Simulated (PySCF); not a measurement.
# Geometry relaxation, with input and output: C3H5BN2Si

The run: geometry relaxation of C3H5BN2Si. Method and program: PBE0-D3(BJ)/def2-SVP geometry optimisation, gas phase (PySCF 2.14.0).

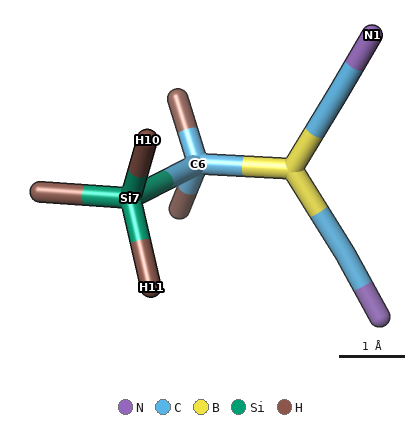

Fig. 1: The structure as given in the input (stick view, seen at a tilt; atoms are numbered from 1 in the order of the input). Bond lengths as drawn: B–C 1.52 to 1.57 Å, C–H 1.08 to 1.11 Å, C–N 1.12 to 1.14 Å, C–Si 1.93 Å and H–Si 1.46 to 1.47 Å.

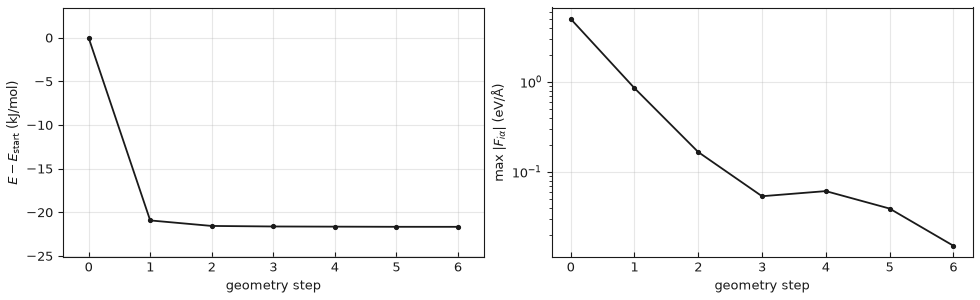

Fig. 2: Progress of the relaxation, step by step (steps are counted from 0).

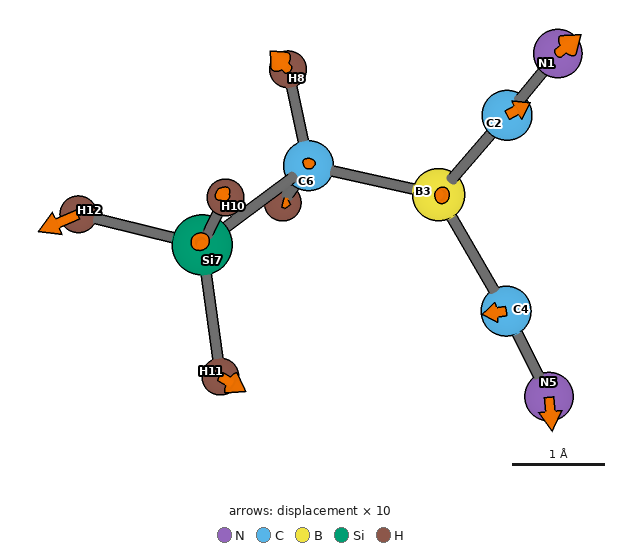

Fig. 3: The starting structure with the displacements as orange arrows, magnified 10 times (ball-and-stick view, seen at a tilt). The two geometries are laid on each other by the best rigid fit. The largest move after the best rigid fit is that of H12, 0.049 Å. By element the largest moves are H 0.049 Å, N 0.040 Å, C 0.030 Å, Si 0.025 Å, B 0.020 Å. Distances before and after: C4–N5 1.116 → 1.160 Å, Si7–H10 1.457 → 1.490 Å, C2–B3 1.516 → 1.542 Å, Si7–H12 1.467 → 1.491 Å. Among the angles that change: C6–Si7–H12 105.2° → 107.4°. The energy falls by 21.7 kJ/mol in 6 geometry steps. The largest force component goes from 5 to 0.015 eV/Å. (Atoms are counted from 1 in the order of the input.)

These pictures come from the run below.

**The input**
```
{"job": {"xc": "PBE0", "basis": "def2-SVP", "d3": "d3bj", "grid": 1, "shake": 0.01, "kind": "geom"}, "charge": 0, "multiplicity": 1}
N      1.209430     0.299800    -2.986220
C      1.107380     0.092840    -1.869520
B      0.961590    -0.217590    -0.392800
C      2.121940     0.256160     0.544640
N      2.907030     0.595700     1.260870
C     -0.277920    -0.904840     0.165030
Si    -1.541180     0.483970     0.592790
H     -0.755730    -1.559400    -0.551660
H     -0.111560    -1.454450     1.112060
H     -1.874470     1.226880    -0.615000
H     -0.987540     1.368270     1.614270
H     -2.719270    -0.215610     1.116510
```

The first line tells a small driver script what to run in PySCF; the rest is the geometry in Å.

Launched with:
```bash
OMP_NUM_THREADS=1 python <driver script> task.json out
```

**The program's output**
```
step   0  E = -540.44965780  max force = 0.097537
step   1  E = -540.45762705  max force = 0.016578
step   2  E = -540.45786796  max force = 0.003228
step   3  E = -540.45789133  max force = 0.001042
step   4  E = -540.45789875  max force = 0.001189
step   5  E = -540.45790550  max force = 0.000760
step   6  E = -540.45790661  max force = 0.000293
optimisation converged
```

**Trajectory as extended XYZ (Å, eV, eV/Å), 7 frames, from step=0 to step=6**
```
12
Properties=species:S:1:pos:R:3:forces:R:3 step=0 energy=-14706.38426
N     1.2094    0.2998   -2.9862    0.2299   0.5009  -2.6394
C     1.1074    0.0928   -1.8695   -0.1820  -0.3466   1.8701
B     0.9616   -0.2176   -0.3928    0.5875  -0.0005   0.9481
C     2.1219    0.2562    0.5446   -5.0156  -2.0661  -4.3130
N     2.9070    0.5957    1.2609    4.5750   1.9489   4.0973
C    -0.2779   -0.9048    0.1650    0.2842   0.1313   0.6770
Si   -1.5412    0.4840    0.5928    0.2544  -0.7091  -0.0285
H    -0.7557   -1.5594   -0.5517   -0.4269  -0.2718  -0.4939
H    -0.1116   -1.4545    1.1121    0.0281   0.2305  -0.1320
H    -1.8745    1.2269   -0.6150   -0.1506   0.3666  -0.5314
H    -0.9875    1.3683    1.6143    0.2532   0.3668   0.3764
H    -2.7193   -0.2156    1.1165   -0.4372  -0.1509   0.1692
12
Properties=species:S:1:pos:R:3:forces:R:3 step=1 energy=-14706.60112
N     1.2166    0.3708   -3.0339   -0.0164  -0.0081   0.1157
C     1.0904    0.1747   -1.8962    0.0466  -0.0138  -0.0788
B     0.8937   -0.1217   -0.3945   -0.2204   0.0572  -0.1172
C     1.9478    0.4081    0.5871    0.8525   0.2805   0.6801
N     2.7521    0.7696    1.3530   -0.6604  -0.2518  -0.5946
C    -0.3619   -0.8333    0.1163   -0.1446  -0.1246  -0.1320
Si   -1.6926    0.4880    0.5281    0.0997   0.0752  -0.0150
H    -0.8317   -1.4899   -0.6370    0.0603   0.0540   0.0763
H    -0.1971   -1.3707    1.0614   -0.0027  -0.0191   0.0566
H    -2.0352    1.2558   -0.7044    0.0050  -0.0174   0.0172
H    -1.1486    1.4133    1.5641   -0.0321  -0.0007  -0.0061
H    -2.9022   -0.2112    1.0476    0.0124  -0.0313  -0.0024
12
Properties=species:S:1:pos:R:3:forces:R:3 step=2 energy=-14706.60767
N     1.2280    0.3710   -3.0275    0.0027   0.0072   0.0100
C     1.0937    0.1749   -1.8916   -0.0205  -0.0137  -0.0151
B     0.8851   -0.1179   -0.3920   -0.0148   0.0166   0.0111
C     1.9597    0.4049    0.5830    0.1660   0.0159   0.1463
N     2.7663    0.7642    1.3384   -0.1633  -0.0399  -0.1376
C    -0.3696   -0.8338    0.1184    0.0101  -0.0367  -0.0154
Si   -1.6932    0.4919    0.5274    0.0193   0.0324  -0.0020
H    -0.8364   -1.4895   -0.6330    0.0087   0.0086   0.0059
H    -0.2068   -1.3703    1.0664    0.0003   0.0147  -0.0019
H    -2.0357    1.2555   -0.7061    0.0004   0.0010  -0.0003
H    -1.1607    1.4199    1.5655   -0.0080   0.0006  -0.0017
H    -2.8991   -0.2173    1.0426   -0.0009  -0.0068   0.0007
12
Properties=species:S:1:pos:R:3:forces:R:3 step=3 energy=-14706.60831
N     1.2171    0.3739   -3.0261    0.0007   0.0062  -0.0069
C     1.0874    0.1729   -1.8907    0.0043  -0.0068   0.0064
B     0.8856   -0.1232   -0.3908   -0.0026   0.0291   0.0184
C     1.9583    0.3994    0.5874   -0.0190  -0.0536  -0.0507
N     2.7580    0.7647    1.3441    0.0184   0.0317   0.0321
C    -0.3688   -0.8373    0.1192    0.0168  -0.0294   0.0105
Si   -1.6866    0.4959    0.5236   -0.0065   0.0120  -0.0031
H    -0.8358   -1.4926   -0.6313   -0.0100  -0.0019  -0.0044
H    -0.2079   -1.3710    1.0689   -0.0043   0.0093  -0.0003
H    -2.0256    1.2574   -0.7120    0.0014   0.0018  -0.0016
H    -1.1561    1.4251    1.5612    0.0017  -0.0004   0.0000
H    -2.8943   -0.2116    1.0380   -0.0009   0.0020  -0.0003
12
Properties=species:S:1:pos:R:3:forces:R:3 step=4 energy=-14706.60851
N     1.2149    0.3779   -3.0228    0.0011   0.0045  -0.0058
C     1.0858    0.1716   -1.8883   -0.0007  -0.0095   0.0007
B     0.8849   -0.1285   -0.3891   -0.0064   0.0220   0.0057
C     1.9587    0.3938    0.5872   -0.0491  -0.0555  -0.0611
N     2.7553    0.7654    1.3435    0.0542   0.0398   0.0599
C    -0.3701   -0.8411    0.1213    0.0175  -0.0122   0.0069
Si   -1.6835    0.4990    0.5206   -0.0101   0.0029  -0.0039
H    -0.8393   -1.4961   -0.6282   -0.0080  -0.0013  -0.0022
H    -0.2119   -1.3720    1.0729   -0.0035   0.0034   0.0011
H    -2.0179    1.2586   -0.7174    0.0017   0.0013  -0.0010
H    -1.1516    1.4286    1.5569    0.0035   0.0003   0.0007
H    -2.8942   -0.2037    1.0349   -0.0003   0.0044  -0.0010
12
Properties=species:S:1:pos:R:3:forces:R:3 step=5 energy=-14706.60869
N     1.2084    0.3805   -3.0187   -0.0007  -0.0020   0.0022
C     1.0818    0.1672   -1.8852    0.0028  -0.0008   0.0006
B     0.8841   -0.1365   -0.3859   -0.0046  -0.0063  -0.0078
C     1.9606    0.3812    0.5894   -0.0350  -0.0164  -0.0341
N     2.7523    0.7617    1.3468    0.0391   0.0155   0.0369
C    -0.3720   -0.8461    0.1255    0.0039   0.0134   0.0033
Si   -1.6783    0.5060    0.5141   -0.0062  -0.0071  -0.0020
H    -0.8453   -1.5006   -0.6221   -0.0013   0.0000   0.0017
H    -0.2190   -1.3719    1.0804   -0.0017  -0.0033   0.0005
H    -2.0031    1.2619   -0.7287    0.0016   0.0008  -0.0003
H    -1.1429    1.4364    1.5480    0.0025   0.0014   0.0004
H    -2.8952   -0.1862    1.0279   -0.0003   0.0048  -0.0013
12
Properties=species:S:1:pos:R:3:forces:R:3 step=6 energy=-14706.60872
N     1.2077    0.3786   -3.0170   -0.0003  -0.0027   0.0010
C     1.0815    0.1638   -1.8837    0.0011  -0.0005  -0.0004
B     0.8838   -0.1402   -0.3845    0.0003  -0.0083  -0.0064
C     1.9624    0.3751    0.5899   -0.0056   0.0048   0.0006
N     2.7541    0.7568    1.3472    0.0070  -0.0039   0.0037
C    -0.3737   -0.8465    0.1276   -0.0034   0.0151   0.0030
Si   -1.6773    0.5099    0.5116   -0.0006  -0.0053  -0.0005
H    -0.8486   -1.5007   -0.6191    0.0002  -0.0011   0.0009
H    -0.2231   -1.3708    1.0837   -0.0004  -0.0032  -0.0001
H    -1.9976    1.2643   -0.7332    0.0012   0.0009  -0.0005
H    -1.1405    1.4406    1.5446    0.0008   0.0014  -0.0002
H    -2.8973   -0.1774    1.0246   -0.0003   0.0029  -0.0010
```

**Key numbers**

```json
{"quantity": "outcome", "value": "converged"}
{"quantity": "total energy", "value": "−540.457907 hartree"}
{"quantity": "dipole moment", "value": "4.13 D"}
{"quantity": "point group", "value": "C1"}
{"quantity": "hardware", "value": "1 CPU thread, shared host"}
{"quantity": "wall time", "value": "40 s"}
{"quantity": "peak memory", "value": "0.53 GiB"}
```

Hardware used: one thread of AMD EPYC 7R43. The machine was shared with other jobs.
